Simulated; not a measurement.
# NbAl2C2: what a guessed cell relaxes into

Where does this trial cell of NbAl2C2 go when cell and atoms are let free?

Method: DFT PBE, scalar-relativistic, plane waves, PAW.

### 1 The structure to begin with

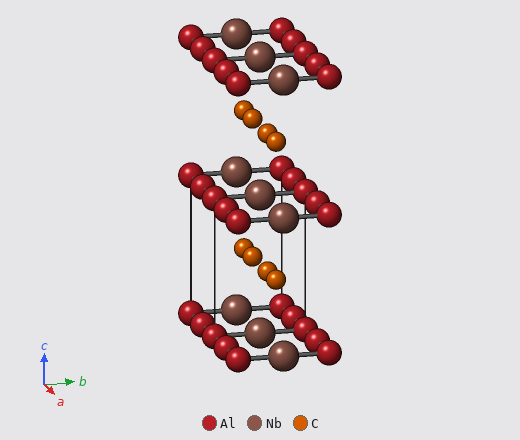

The starting structure, seen slightly off an axis (aluminium red, niobium brown, carbon orange). 2×1×2 cells are drawn. Atoms on the faces are drawn again on the opposite ones.

Structure file:

```xyz
5
Lattice="3.6590 0.0000 0.0000 0.0000 3.9130 0.0000 0.0000 0.0000 5.9496" Properties=species:S:1:pos:R:3 pbc="T T T"
Al    1.8295    0.0000    0.0000
Al    0.0000    0.0000    0.0000
Nb    0.0000    1.9565    0.0000
C     1.1728    1.9565    2.9748
C     2.4862    1.9565    2.9748
```

A structure generator made this guess: random cell by space group and Wyckoff sites (Pmmm, No. 47). Its size is a rough estimate.

### 2 Probe: one point on a coarse mesh

Contents of input.yaml:

```yaml
crystal:
  lattice:
    - [3.65902475, 0.0, 0.0]
    - [0.0, 3.91298016, 0.0]
    - [0.0, 0.0, 5.94963223]
  atoms:
    - { symbol: Al, position: [0.5, 0.0, 0.0] }
    - { symbol: Al, position: [0.0, 0.0, 0.0] }
    - { symbol: Nb, position: [0.0, 0.5, 0.0] }
    - { symbol: C, position: [0.32051927, 0.5, 0.5] }
    - { symbol: C, position: [0.67948073, 0.5, 0.5] }
basis:
  ecutwfc: 420
kpoints:
  mp_grid: { grid: [6, 4, 4] }
hamiltonian:
  xc: pbe
scf:
  occupations: { method: gaussian, width: 0.1 }
  lower_state_search: "off"
output:
  forces: true
  stress: true
  eigenvalues: true
```

The run is started by

```console
$ dft run input.yaml --threads 1 --pin off --max-ram 2560MiB --backend cpu --events-out ev --progress --plain --runs-dir out
```

What it wrote (excerpt; [...] marks lines left out):

```text
[...]
SCF converged after 7 iterations
Free energy (F): -6108.111590 eV
[...]
E sigma→0 (E₀):  -6108.108821 eV
Entropy (-TS):   -0.005539 eV (-1.108 meV/atom)
Fermi energy:    6.338761 eV
[...]
--- Forces (eV/Å), atoms counted from 1 ---
  atom   1  Al     0.00000000     0.00000000     0.00000000
  atom   2  Al     0.00000000     0.00000000     0.00000000
  atom   3  Nb     0.00000000     0.00000000     0.00000000
  atom   4  C      1.23044879    -0.00000000     0.00000000
  atom   5  C     -1.23044879     0.00000000     0.00000000
[...]
--- Stress (GPa, compression-positive) ---
       84.273700       0.000000      -0.000000
        0.000000      86.997380       0.000000
       -0.000000       0.000000     -15.610397
  P = ⅓ Tr σ = 51.8869 GPa (518.869 kbar)
--- Band table (eV; the first three rows and the last of 36) ---
  k-point 0: bands = ["-48.0658", "-24.7789", "-24.2193", "-24.1215", "-6.8930", "-2.4146", "2.5005", "2.6416", "3.8975", "4.3028", "4.6886", "4.9458", "5.4984", "6.1488", "6.5282", "7.1469", "7.4466", "8.1036", "12.1757"]
[...]
```

It took 1.3 s on 1 thread of AMD EPYC 9R45 (Zen 5), shared host; peak memory 0.42 GiB.

From the probe: pressure 51.9 GPa, largest force 1.23 eV/Å, gap on this mesh none (metal). A guess like this is first relaxed loosely on the coarse mesh.

(Part 1 of 3 ends here.)
